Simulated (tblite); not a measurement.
```xyz
20
charge 0, multiplicity 1
C     1.2572    0.4879   -1.8489
C     1.5498    0.1510   -0.5911
C     2.8177    0.6909    0.0306
Al    0.4431   -1.0047    0.6354
O    -1.3375   -0.4400    0.2737
C    -2.4154   -1.1416   -0.3026
C    -1.6163    0.9118    0.5558
H     0.3704    0.1088   -2.3408
H     1.8850    1.1304   -2.4584
H     2.6688    0.8332    1.1038
H     3.1381    1.6324   -0.4164
H     3.6207   -0.0375   -0.0900
H     0.1477   -2.5181    0.3347
H     0.5177   -0.5712    2.1475
H    -3.2707   -1.1658    0.3790
H    -2.7156   -0.6829   -1.2492
H    -2.0578   -2.1545   -0.4809
H    -0.7091    1.3227    1.0000
H    -2.4448    0.9974    1.2645
H    -1.8542    1.4605   -0.3596
```

Describe the molecule in this file.

The molecule is C₅H₁₃AlO. As SMILES it reads `C=[C](C)[AlH2-][O+](C)C`. Among its groups: alkene. This geometry has C1 symmetry. Coordination, clear cases only: 2 C trigonal planar; 3 C tetrahedral; 1 O trigonal planar.

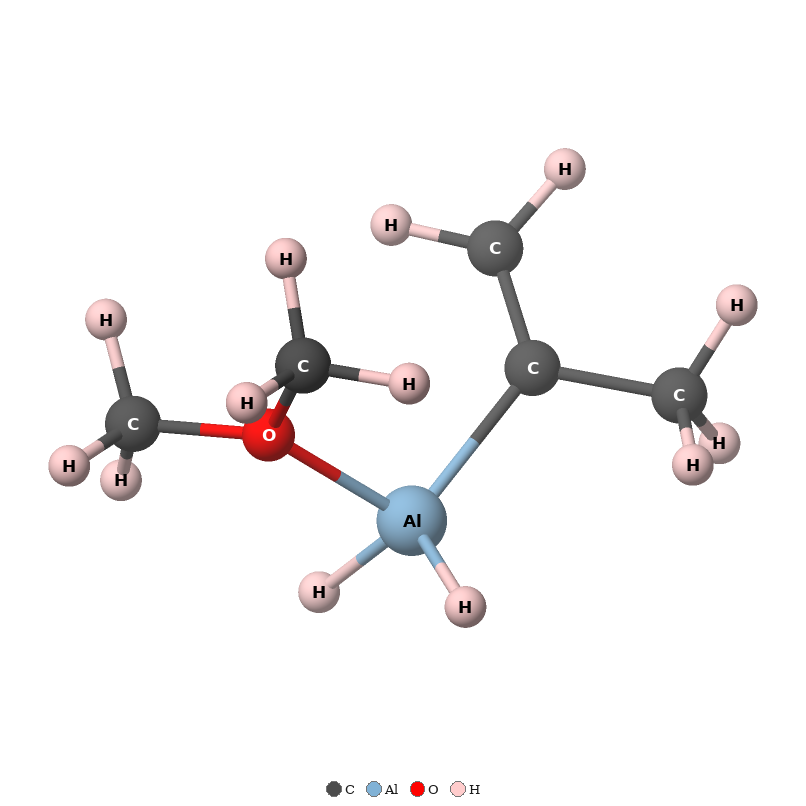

The picture comes from a calculation with tblite.

Run time: the GFN2-xTB harmonic vibrations run behind this (20 atoms in its input) took 0.79 s of wall time on one thread of Arm Neoverse V1, with a peak memory of 0.17 GiB. The host was shared with other jobs, which can slow a run.
